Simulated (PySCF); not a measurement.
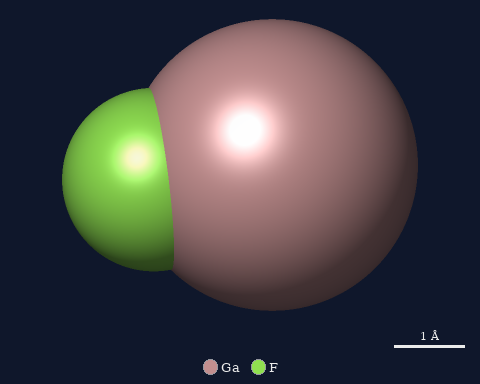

A diatomic species, drawn at its CCSD/3-21G bond length. Charge 0, singlet. Program: PySCF 2.14.0; non-relativistic.

Give the equilibrium distance, the harmonic wavenumber and the dissociation energy to ground-configuration atoms with B2PLYP/3-21G; CCSD/3-21G; PBEsol/3-21G; r2SCAN/3-21G.

The species is GaF.

| level | r_e (Å) | ω_e (cm⁻¹) | D_e (eV) |
| --- | --- | --- | --- |
| B2PLYP/3-21G | 1.709 | 782 | 6.20 |
| CCSD/3-21G | 1.715 | 786 | 5.60 |
| PBEsol/3-21G | 1.702 | 775 | 7.09 |
| r2SCAN/3-21G | 1.705 | 788 | 6.61 |
